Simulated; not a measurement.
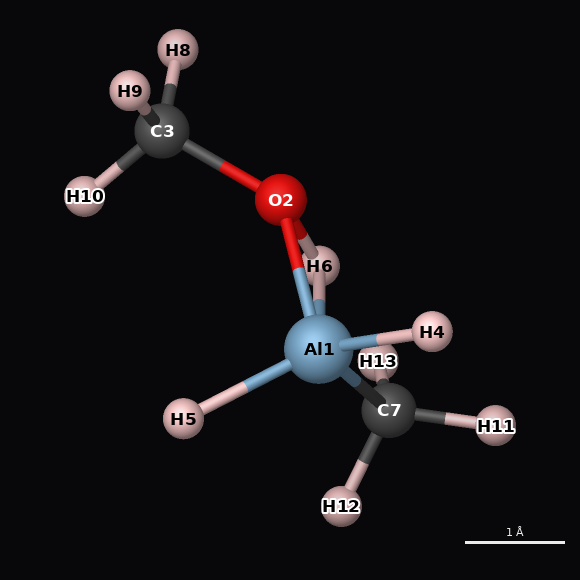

The picture comes from a calculation with the program.

Numbered structure. Geometry: start.

Question: Describe the coordination of atom 3.

Answer: C3 has 4 neighbours (O2 at 1.41, H8 at 1.10, H9 at 1.10, H10 at 1.10 Å); the arrangement is tetrahedral.

Question: How are the neighbours of atom 2 arranged?

Answer: O2 has 3 neighbours (Al1 at 1.79, C3 at 1.41, H6 at 1.14 Å); the arrangement is trigonal pyramidal.

Question: Which bond is the longest?

Answer: Al1–C7, 2.121 Å.

Question: What is the dihedral angle C7–Al1–O2–C3?

Answer: 121° in size, that is anticlinal.

A run of the PBE0-D4/def2-SVP calculation behind this (13 atoms in its input) took 1.9 min (wall time) on 4 threads of Arm Neoverse N1. The host was shared, and the program was a development build.
